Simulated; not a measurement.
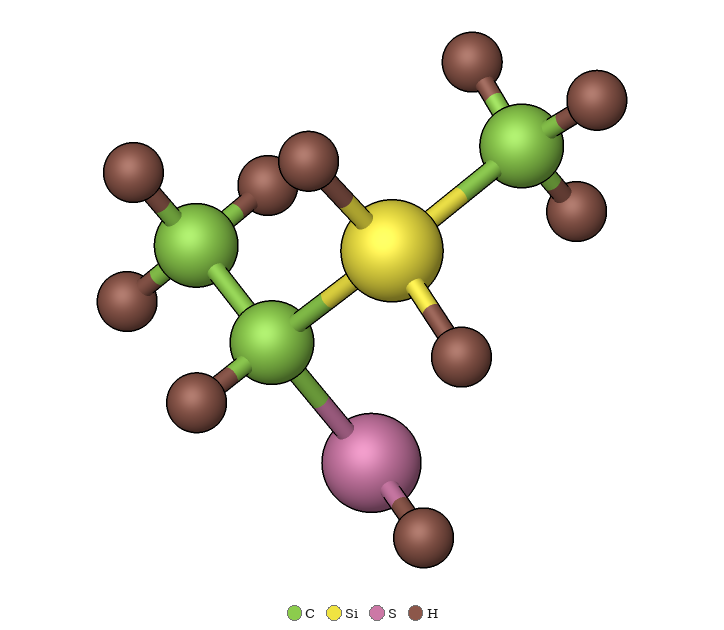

Source: calculation with the program.

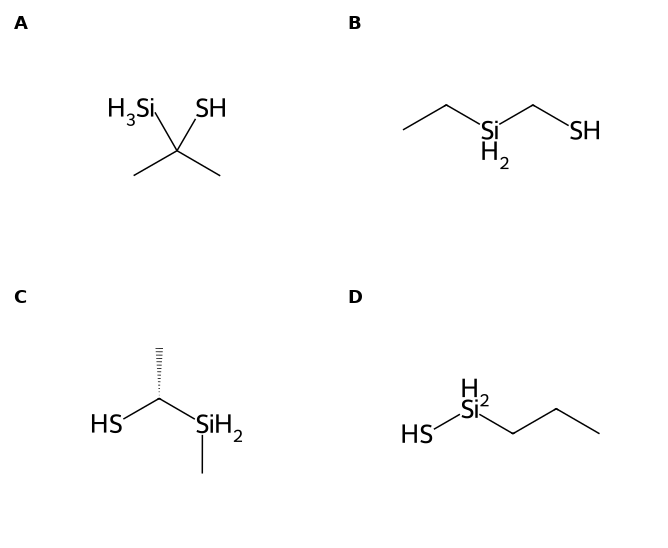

The first picture shows one of the molecules drawn in the second. Which?

Answer. C, `C[SiH2][C@@H](C)S`.

Timing: 4 timed runs behind this took 12 to 19 s of wall time each, on 2 threads of AMD EPYC 7R13, plus one NVIDIA H100 GPU for 2 of the runs. Shared hosts and GPUs; development build.
